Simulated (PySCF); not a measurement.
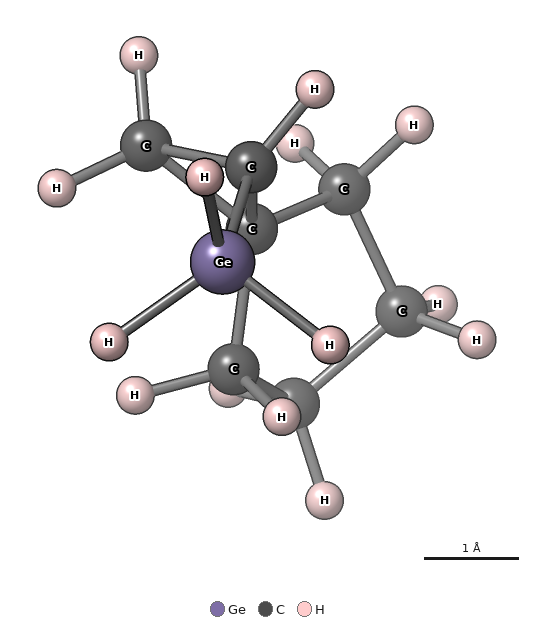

The input geometry (ball-and-stick view, seen at an oblique angle). Sticks mark near contacts. Bond lengths as drawn: C–C 1.49 to 1.53 Å, C–Ge 1.95 Å, C–H 1.08 to 1.10 Å and Ge–H 1.49 to 1.50 Å.

# Single-point calculation of C7H14Ge

System: C7H14Ge.
Method: BLYP/cc-pVDZ single-point energy, IEF-PCM acetonitrile (PySCF 2.14.0).

The geometry comes from this level: GFN2-xTB.

Input:
```
{"job": {"xc": "BLYP", "basis": "cc-pVDZ", "solvent": "acetonitrile", "kind": "sp"}, "charge": 0, "multiplicity": 1}
Ge     2.786112     0.034371    -0.649850
C      1.406324    -0.472227     0.630517
C      0.587449    -1.718475     0.409845
C     -0.052799    -0.375621     0.289797
C     -0.495972     0.161736    -1.064931
C     -1.918924     0.669319    -0.834690
C     -1.882475     1.165219     0.608546
C     -1.069510     0.088115     1.326732
H      4.142116    -0.370209    -0.165552
H      2.563742    -0.614927    -1.977107
H      2.834834     1.514577    -0.871410
H      1.662004    -0.266894     1.665468
H      0.346536    -2.333124     1.266182
H      0.757014    -2.283183    -0.497299
H     -0.446561    -0.600586    -1.843243
H      0.151304     0.993416    -1.362695
H     -2.628548    -0.155349    -0.922276
H     -2.205620     1.447427    -1.540794
H     -1.357816     2.121013     0.655727
H     -2.875748     1.294915     1.036307
H     -1.720018    -0.744446     1.607119
H     -0.593857     0.464320     2.232756
```

The first line tells a small driver script what to run in PySCF; the rest is the geometry in Å.

Run on 1 CPU thread, shared host.

Launch command:
```bash
OMP_NUM_THREADS=1 python <driver script> task.json out
```

Log:
```
coarse grid: 78288 points
cycle   1  E = -2351.8362503756  dE =  2.491e-01  |g| = 6.703e-01  |ddm| = 9.353e+00
cycle   2  E = -2351.6294293848  dE =  2.068e-01  |g| = 1.088e+00  |ddm| = 3.667e+00
cycle   3  E = -2351.9631315162  dE = -3.337e-01  |g| = 1.105e-01  |ddm| = 2.208e+00
cycle   4  E = -2351.9657429127  dE = -2.611e-03  |g| = 4.933e-02  |ddm| = 2.385e-01
cycle   5  E = -2351.9663294023  dE = -5.865e-04  |g| = 8.963e-03  |ddm| = 9.200e-02
cycle   6  E = -2351.9663474477  dE = -1.805e-05  |g| = 2.369e-03  |ddm| = 1.864e-02
cycle   7  E = -2351.9663489588  dE = -1.511e-06  |g| = 6.167e-04  |ddm| = 7.226e-03
final grid: 166704 points
cycle   8  E = -2351.9664429440  dE = -1.072e-07  |g| = 9.455e-04  |ddm| = 7.620e-03
cycle   9  E = -2351.9664425361  dE =  4.079e-07  |g| = 1.586e-03  |ddm| = 4.022e-03
cycle  10  E = -2351.9664431668  dE = -6.307e-07  |g| = 9.827e-05  |ddm| = 2.534e-03
cycle  11  E = -2351.9664431692  dE = -2.306e-09  |g| = 2.461e-05  |ddm| = 1.813e-04
cycle  12  E = -2351.9664431693  dE = -1.528e-10  |g| = 3.312e-06  |ddm| = 4.625e-05
```

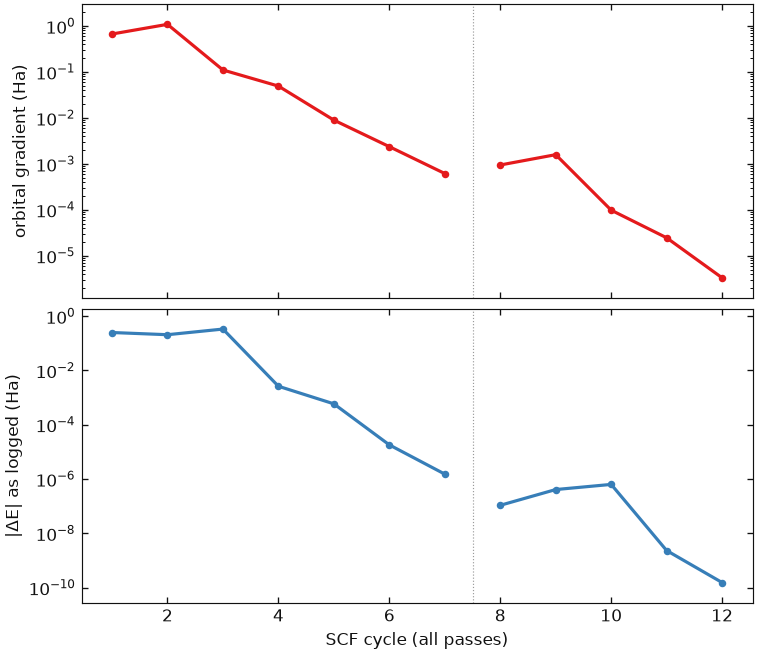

Convergence of the self-consistent field: orbital gradient and size of the energy change against the SCF cycle. The dotted line marks the change from a coarse to the final integration grid. The first 7 cycles use a coarse grid, the final grid takes over at cycle 8, and the field converges after 12 cycles in all.

```
converged SCF energy = -2351.9664431693
```

Summary:

```tsv
quantity	value
outcome	converged
total energy	−2351.966443 hartree
HOMO	−5.87 eV
LUMO	0.91 eV
dipole moment	1.32 D
wall time	20 s
peak memory	1.1 GiB
```

Hardware used: one thread of Arm Neoverse V1. The machine was shared with other jobs.
